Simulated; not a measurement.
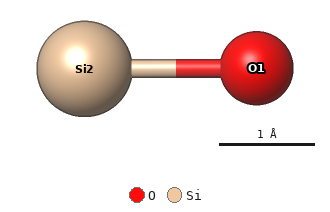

Figure 1. The structure as given in the input (ball-and-stick view, seen at a tilt; atoms are numbered from 1 in the order of the input). Bond lengths as drawn: O–Si 1.81 Å.

Single-point calculation, with input and output: SiO

System: SiO, SMILES O=[Si].
Method: RPA (PBE)/aug-cc-pVDZ, RKS.

A bond length was changed on purpose from its optimised value.

Input:
```yaml
crystal:
  periodic: [false, false, false]
  atoms:
    - {symbol: O, position_ang: [-0.897003, 0.324108, -0.453612]}
    - {symbol: Si, position_ang: [0.640700, -0.231500, 0.324000]}
basis:
  gaussian:
    orbitals: aug-cc-pVDZ
total_charge: 0
correlation:
  method: rpa
hamiltonian:
  xc: {name: PBE}
```

Machine: 1 thread of Arm Neoverse V1, 24 GiB of memory available, shared host.

Run as:
```bash
dft run molecule.yaml --threads 1 --pin off --max-ram 2610MiB --events-out events.jsonl --progress --plain --runs-dir runs
```

The program's output:
```
Functional definition: PBE
  name "PBE"
  parameter kappa = 0.804
  parameter beta = 0.06672455060314922
  exchange = pbe_x(kappa = kappa, mu = beta*pi^2/3)
  correlation = pbe_c(beta = beta)
499 factors; integrals over basis functions are off by at most 1.1e-3 eV
mean field evaluation 1: about -9904.0601 eV, gradient 7.7e1 eV
mean field evaluation 2: about -9904.0589 eV, gradient 7.7e1 eV
mean field evaluation 4: about -9915.5254 eV, gradient 2.2e1 eV
mean field evaluation 8: about -9917.7448 eV, gradient 4.4e0 eV
mean field evaluation 16: about -9917.7891 eV, gradient 1.9e-5 eV
mean field evaluation 32: about -9862.8809 eV, gradient 6.4e1 eV
mean field -9917.78907215 eV, -364.4720258826 hartree, gradient 5.3e-7 eV, S^2 0.000000; 2 other end points of the search recorded, 0 dependent functions left out
6 core orbitals not correlated: weight in the atoms' cores, before any rotation towards them, 1.000 or more for the frozen orbitals, at most 0.000 for the correlated occupied ones
reference -9896.93101612 eV, -363.7055064616 hartree; 5, 5 occupied and 39, 39 virtual orbitals, 499 factors
Total energy: -9910.16127916 eV, -364.1917096606 hartree
```

Key numbers:

```tsv
quantity	value
outcome	converged
total energy	−364.191710 hartree
SCF energy	−364.472027 hartree
correlation energy	−0.486203 hartree
basis functions	50
SCF solution under orbital rotations	stable
wall time	1.4 s
peak memory	0.095 GiB
```
